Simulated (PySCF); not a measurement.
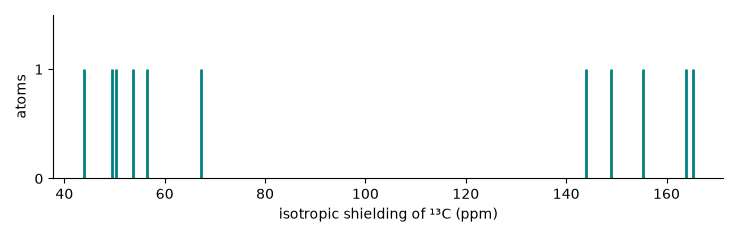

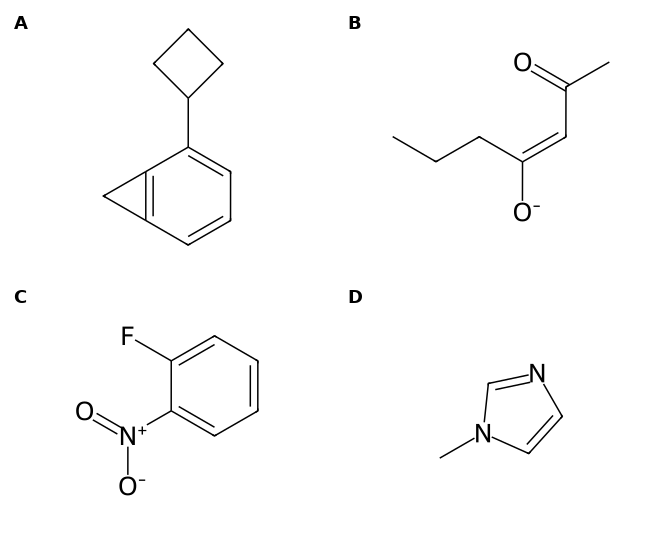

The sticks are computed shieldings of one of the molecules, for one fixed geometry (PBE0-D3(BJ)/def2-SVP) without averaging over rotations. Low shielding means a high chemical shift. Method: GIAO PBE0/pcSseg-1 NMR shielding, non-relativistic, IEF-PCM acetonitrile (PySCF 2.14.0).

**Match the spectrum to a structure.**

A, `c1cc2c(c(C3CCC3)c1)C2`. Its 11 C atoms give lines at 43.8, 49.4, 50.3, 53.6, 56.4, 67.2, 144.0, 148.9, 155.4, 163.9, 165.2 ppm.

Time and hardware: 4 timed runs behind this (PBE0/pcSseg-1 NMR shielding; inputs of 12 to 23 atoms) took 8.6 to 57 s of wall time each, on one thread of Arm Neoverse V1 or Arm Neoverse V2. The hosts were shared with other jobs.
